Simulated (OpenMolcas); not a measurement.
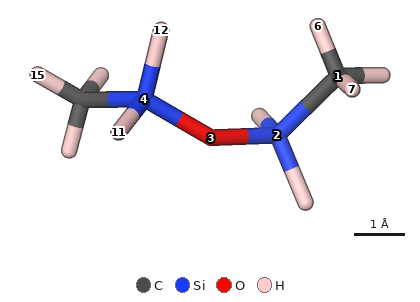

The structure (stick view, seen at a tilt; atoms are numbered from 1 in the order of the input). Bond lengths as drawn: C–H 1.09 Å, C–Si 1.86 Å, H–Si 1.49 Å and O–Si 1.64 Å.

Spin-orbit calculation of C2H10OSi2 (part 1 of 4)

System: C2H10OSi2.
Method: CASSCF/ANO-XS-VDZ, DKH2 (OpenMolcas 26.06).

The geometry comes from this level: PBE0-D4/def2-TZVP.

### The input
```
&gateway
 coord
 15
 angstrom
 C       -2.625720       0.310300      -0.248710
 Si      -1.173950      -0.669330      -0.875010
 O        0.204290       0.210220      -0.800740
 Si       1.347440       0.853310       0.178220
 C        2.479970      -0.466230       0.838180
 H       -2.484490       0.598240       0.795950
 H       -2.766780       1.219460      -0.837920
 H       -3.541630      -0.283550      -0.315050
 H       -1.013500      -1.909330      -0.062520
 H       -1.378520      -1.057260      -2.294720
 H        2.111540       1.845700      -0.621250
 H        0.686300       1.563810       1.310310
 H        1.926560      -1.199290       1.430200
 H        2.981860      -0.993370       0.023410
 H        3.246620      -0.022690       1.479650
 basis=ANO-XS-VDZ
 group=NoSym
 ricd
 amfi
 angmom=0.0 0.0 0.0

&seward
 relativistic=R02E00

&rasscf
 fileorb=$CurrDir/step2.RasOrb
 spin=1
 nactel=2 0 0
 inactive=28
 ras2=2
 ciroot=3 3 1
 orblisting=Nothing
>>> COPY $Project.JobIph JOB001

&rasscf
 fileorb=$CurrDir/step2.RasOrb
 spin=3
 nactel=2 0 0
 inactive=28
 ras2=2
 orblisting=Nothing
>>> COPY $Project.JobIph JOB002

&rassi
 nrofjobiphs=2 all
 spinorbit
 socoupling=10
```

Run on 1 thread of Arm Neoverse N1, 16 GiB of memory available, shared host.

Run as:
```bash
export MOLCAS_MEM=1860
pymolcas step11.inp > step11.log
```

### The program's output
```
--- Start Module: gateway ---

                                              &GATEWAY

                       available to each process: 1.9 GB of memory, 1 thread

++    Symmetry information:
      ---------------------

                    Character Table for C1

                             E
                    a        1  x, y, xy, Rz, z, xz, Ry, yz, Rx, I
--

++    Basis set information:
      ----------------------

      Basis set label: C.ANO-XS...3S2P.

      Electronic valence basis set:
      ------------------
      Associated Effective Charge   6.000000 au
      Associated Actual Charge      6.000000 au
      Nuclear Model: Finite nucleus - Gaussian distribution
        Gaussian exponent, Xi/bohr**(-2):  6.80775E+08

      Shell  nPrim  nBasis  Cartesian Spherical Contaminant
         s       8       3        X
         p       4       2        X

      Basis set label: SI.ANO-XS...4S3P.

      Electronic valence basis set:
      ------------------
      Associated Effective Charge  14.000000 au
      Associated Actual Charge     14.000000 au
      Nuclear Model: Finite nucleus - Gaussian distribution
        Gaussian exponent, Xi/bohr**(-2):  4.34677E+08

      Shell  nPrim  nBasis  Cartesian Spherical Contaminant
         s      11       4        X
         p       7       3        X

      Basis set label: O.ANO-XS...3S2P.

      Electronic valence basis set:
      ------------------
      Associated Effective Charge   8.000000 au
      Associated Actual Charge      8.000000 au
      Nuclear Model: Finite nucleus - Gaussian distribution
        Gaussian exponent, Xi/bohr**(-2):  5.86314E+08

      Shell  nPrim  nBasis  Cartesian Spherical Contaminant
         s       8       3        X
         p       4       2        X

      Basis set label: SI.ANO-XS...4S3P.

      Electronic valence basis set:
      ------------------
      Associated Effective Charge  14.000000 au
      Associated Actual Charge     14.000000 au
      Nuclear Model: Finite nucleus - Gaussian distribution
        Gaussian exponent, Xi/bohr**(-2):  4.34677E+08

      Shell  nPrim  nBasis  Cartesian Spherical Contaminant
         s      11       4        X
         p       7       3        X

      Basis set label: C.ANO-XS...3S2P.

      Electronic valence basis set:
      ------------------
      Associated Effective Charge   6.000000 au
      Associated Actual Charge      6.000000 au
      Nuclear Model: Finite nucleus - Gaussian distribution
        Gaussian exponent, Xi/bohr**(-2):  6.80775E+08

      Shell  nPrim  nBasis  Cartesian Spherical Contaminant
         s       8       3        X
         p       4       2        X

      Basis set label: H.ANO-XS...2S.

      Electronic valence basis set:
      ------------------
      Associated Effective Charge   1.000000 au
      Associated Actual Charge      1.000000 au
      Nuclear Model: Finite nucleus - Gaussian distribution
        Gaussian exponent, Xi/bohr**(-2):  2.12482E+09

      Shell  nPrim  nBasis  Cartesian Spherical Contaminant
         s       4       2        X
--

++    Molecular structure info:
      -------------------------

                    ************************************************
                    **** Cartesian Coordinates / bohr, angstrom ****
                    ************************************************

     Center  Label                x              y              z                     x              y              z
        1      C1              -4.961892       0.586382      -0.469994             -2.625720       0.310300      -0.248710
        2      SI2             -2.218444      -1.264850      -1.653529             -1.173950      -0.669330      -0.875010
        3      O3               0.386052       0.397258      -1.513179              0.204290       0.210220      -0.800740
        4      SI4              2.546293       1.612522       0.336787              1.347440       0.853310       0.178220
        5      C5               4.686464      -0.881047       1.583931              2.479970      -0.466230       0.838180
        6      H6              -4.695006       1.130510       1.504128             -2.484490       0.598240       0.795950
        7      H7              -5.228456       2.304445      -1.583439             -2.766780       1.219460      -0.837920
        8      H8              -6.692711      -0.535832      -0.595358             -3.541630      -0.283550      -0.315050
        9      H9              -1.915237      -3.608111      -0.118146             -1.013500      -1.909330      -0.062520
       10      H10             -2.605025      -1.997932      -4.336392             -1.378520      -1.057260      -2.294720
       11      H11              3.990232       3.487868      -1.173992              2.111540       1.845700      -0.621250
       12      H12              1.296919       2.955173       2.476127              0.686300       1.563810       1.310310
       13      H13              3.640671      -2.266330       2.702686              1.926560      -1.199290       1.430200
       14      H14              5.634899      -1.877197       0.044238              2.981860      -0.993370       0.023410
       15      H15              6.135223      -0.042878       2.796133              3.246620      -0.022690       1.479650

                    ***************************************
                    *    InterNuclear Distances / bohr    *
                    ***************************************

               1 C1            2 SI2           3 O3            4 SI4           5 C5            6 H6
    1 C1       0.000000
    2 SI2      3.514872        0.000000
    3 O3       5.452019        3.092847        0.000000
    4 SI4      7.620806        5.911290        3.092876        0.000000
    5 C5       9.973100        7.635850        5.451577        3.514767        0.000000
    6 H6       2.065056        4.673532        5.954742        7.350607        9.595035        0.000000
    7 H7       2.064597        4.669578        5.930009        8.038206       10.885093        3.346007
    8 H8       2.066595        4.655132        7.198745        9.531186       11.591121        3.342957
    9 H9       5.196121        2.817837        4.825457        6.882385        7.342779        5.728299
   10 H10      5.213687        2.807954        4.759623        7.836457        9.458513        6.947434
   11 H11      9.436883        7.833642        4.759940        2.807906        5.213280        9.389506
   12 H12      7.311874        6.871712        4.825678        2.817875        5.196307        6.338560
   13 H13      9.602497        7.369450        5.954894        4.673396        2.065020        9.080670
   14 H14     10.891539        8.058063        5.928667        4.669391        2.064581       10.857463
   15 H15     11.584882        9.543399        7.198393        4.655014        2.066607       10.969957

               7 H7            8 H8            9 H9           10 H10          11 H11          12 H12
    7 H7       0.000000
    8 H8       3.344775        0.000000
    9 H9       6.934178        5.700077        0.000000
   10 H10      5.742089        5.730815        4.567504        0.000000
   11 H11      9.303352       11.430234        9.292055        9.142876        0.000000
   12 H12      7.712590        9.244205        7.754024        9.282717        4.567392        0.000000
   13 H13     10.859294       10.984102        6.373820        9.414318        6.947058        5.727878
   14 H14     11.753636       12.416856        7.747708        9.332784        5.742206        6.934259
   15 H15     12.402572       13.277842        9.274363       11.449327        5.729664        5.700868

              13 H13          14 H14          15 H15
   13 H13      0.000000
   14 H14      3.346000        0.000000
   15 H15      3.342942        3.344843        0.000000

                    *******************************************
                    *    InterNuclear Distances / angstrom    *
                    *******************************************

               1 C1            2 SI2           3 O3            4 SI4           5 C5            6 H6
    1 C1       0.000000
    2 SI2      1.859990        0.000000
    3 O3       2.885084        1.636664        0.000000
    4 SI4      4.032757        3.128120        1.636679        0.000000
    5 C5       5.277537        4.040718        2.884851        1.859935        0.000000
    6 H6       1.092781        2.473127        3.151114        3.889774        5.077474        0.000000
    7 H7       1.092538        2.471034        3.138026        4.253635        5.760143        1.770631
    8 H8       1.093595        2.463390        3.809412        5.043686        6.133757        1.769017
    9 H9       2.749669        1.491135        2.553522        3.642001        3.885631        3.031285
   10 H10      2.758965        1.485905        2.518684        4.146874        5.005230        3.676424
   11 H11      4.993783        4.145385        2.518852        1.485880        2.758749        4.968713
   12 H12      3.869277        3.636354        2.553639        1.491155        2.749767        3.354221
   13 H13      5.081422        3.899745        3.151194        2.473055        1.092761        4.805283
   14 H14      5.763554        4.264143        3.137315        2.470935        1.092529        5.745522
   15 H15      6.130456        5.050149        3.809225        2.463327        1.093601        5.805051

               7 H7            8 H8            9 H9           10 H10          11 H11          12 H12
    7 H7       0.000000
    8 H8       1.769979        0.000000
    9 H9       3.669409        3.016351        0.000000
   10 H10      3.038583        3.032617        2.417019        0.000000
   11 H11      4.923122        6.048619        4.917144        4.838202        0.000000
   12 H12      4.081327        4.891822        4.103253        4.912202        2.416960        0.000000
   13 H13      5.746491        5.812536        3.372880        4.981843        3.676225        3.031063
   14 H14      6.219756        6.570717        4.099911        4.938696        3.038645        3.669452
   15 H15      6.563158        7.026331        4.907782        6.058723        3.032007        3.016769

              13 H13          14 H14          15 H15
   13 H13      0.000000
   14 H14      1.770627        0.000000
   15 H15      1.769009        1.770015        0.000000

                    **************************************
                    *    Valence Bond Angles / degree    *
                    **************************************
                          Atom centers                 Phi
                      6 H6       1 C1       7 H7       108.24
                      6 H6       1 C1       8 H8       108.02
                      7 H7       1 C1       8 H8       108.12
                      9 H9       2 SI2     10 H10      108.56
                     11 H11      4 SI4     12 H12      108.56
                     13 H13      5 C5      14 H14      108.24
                     13 H13      5 C5      15 H15      108.02
                     14 H14      5 C5      15 H15      108.12
--

            Nuclear Potential Energy            301.86728646 au

--- Stop Module: gateway /rc=_RC_ALL_IS_WELL_ ---

--- Start Module: seward ---

                                              &SEWARD

                       available to each process: 1.9 GB of memory, 1 thread

               SEWARD will generate:
                  Multipole Moment integrals up to order  2
                  Kinetic Energy integrals
                  Nuclear Attraction integrals (finite nuclei - Gaussian type)
                  One-Electron Hamiltonian integrals
                  Velocity integrals
                  Relativistic Douglas-Kroll-Hess integrals:
                    - Parametrization         : EXP
                    - DKH order of Hamiltonian: 2
                    - DKH order of Properties : 0
                         - multipole moment operators
                         - electric potential operators
                         - contact operators
                  Orbital angular momentum around (  0.0000   0.0000   0.0000 )
                  Velocity quadrupole around (  0.1094   0.1140  -0.4333 )
                  Atomic mean-field integrals
                  RI decomposed two-electron repulsion integrals stored Cholesky style
                   - acCD auxiliary basis
                   - CD Threshold:   1.00E-04

                   Integrals are discarded if absolute value <: 1.00E-14
                   Integral cutoff threshold is set to       <: 1.00E-16

            Nuclear Potential Energy            301.86728646 au

      Basis set specifications :
      Symmetry species         a
      Basis functions           73

--- Stop Module: seward /rc=_RC_ALL_IS_WELL_ ---
--- Module seward spent 1 second ---

--- Start Module: rasscf ---

                                              &RASSCF

                       available to each process: 1.9 GB of memory, 1 thread

      Header of the ONEINT file:
      --------------------------

      OrdInt status: non-squared

      Cartesian coordinates in angstrom:
      -----------------------------------------------------
      No.  Label        X            Y            Z
      -----------------------------------------------------
       1   C1        -2.62572000   0.31030000  -0.24871000
       2   SI2       -1.17395000  -0.66933000  -0.87501000
       3   O3         0.20429000   0.21022000  -0.80074000
       4   SI4        1.34744000   0.85331000   0.17822000
       5   C5         2.47997000  -0.46623000   0.83818000
       6   H6        -2.48449000   0.59824000   0.79595000
       7   H7        -2.76678000   1.21946000  -0.83792000
       8   H8        -3.54163000  -0.28355000  -0.31505000
       9   H9        -1.01350000  -1.90933000  -0.06252000
      10   H10       -1.37852000  -1.05726000  -2.29472000
      11   H11        2.11154000   1.84570000  -0.62125000
      12   H12        0.68630000   1.56381000   1.31031000
      13   H13        1.92656000  -1.19929000   1.43020000
      14   H14        2.98186000  -0.99337000   0.02341000
      15   H15        3.24662000  -0.02269000   1.47965000
      -----------------------------------------------------
      Nuclear repulsion energy =  301.86728646

++    Wave function specifications:
      -----------------------------

      Number of closed shell electrons          56
      Number of electrons in active shells       2
      Max number of holes in RAS1 space          0
      Max nr of electrons in RAS3 space          0
      Number of inactive orbitals               28
      Number of active orbitals                  2
      Number of secondary orbitals              43
      Spin quantum number                      0.0
      State symmetry                             1
--

++    Orbital specifications:
      -----------------------

      Symmetry species                           1
                                                 a
      Frozen orbitals                            0
      Inactive orbitals                         28
      Active orbitals                            2
      RAS1 orbitals                              0
      RAS2 orbitals                              2
      RAS3 orbitals                              0
      Secondary orbitals                        43
      Deleted orbitals                           0
      Number of basis functions                 73
--

++    CI expansion specifications:
      ----------------------------

      Number of CSFs                             3
      Number of spin combinations                3
      Number of determinants                     4
      Number of root(s) required                 3
      Root chosen for geometry opt.              3
      CI roots used                              1     2     3
      weights                                0.333 0.333 0.333
      highest root included in the CI            3
      max. size of the explicit Hamiltonian      3
--

++    Optimization specifications:
      ----------------------------

      RASSCF algorithm: LK RI/DF
      Maximum number of macro iterations       200
      Maximum number of SX iterations          100
      Threshold for RASSCF energy            1.000E-08
      Threshold for max MO rotation          1.000E-01
      Threshold for max BLB element          1.000E-04
      Level shift parameter                  5.000E-01
      Make Quasi-Newton update
--

      The MO-coefficients are taken from the file:
      step2.RasOrb
      Title: RASSCF average (pseudo-natural) orbitals

      Total molecular charge    0.00

      ************************************************************************************************************************
      *                                            Wave function control section                                             *
      ************************************************************************************************************************

                                         RASSCF iterations: Energy and convergence statistics
                                         ----------------------------------------------------

          iter iter root      energy       change     param      element    value   shift minimum  type update hh:mm:ss
 Nr of preliminary CI iterations:   1
        1   1    3    0  -735.11709142    0.00E+00   1.30E-05   30  44 1  1.18E-05   0.24   0.00    SX    NO    0:00:00
        2   1    3    0  -735.11709142   -1.25E-09   8.89E-06   30  44 1  6.86E-06   0.24   0.00    SX    NO    0:00:00
        3   1    3    0  -735.11709142   -5.56E-10   8.07E-06   26  29 1  5.19E-06   0.24   0.00    SX    NO    0:00:00
        4   1    3    0  -735.11709142   -3.95E-10   7.34E-06   26  29 1  4.71E-06   0.24   0.00    SX    NO    0:00:00
      Convergence after  4 iterations
        5   1    3    0  -735.11709142   -3.24E-10   7.34E-06   27  29 1 -4.43E-06   0.24   0.00    SX    NO    0:00:00
```

The OpenMolcas run behind this (15 atoms in its input) needed 11 s of wall time on one thread of Arm Neoverse N1. The machine was shared with other jobs.
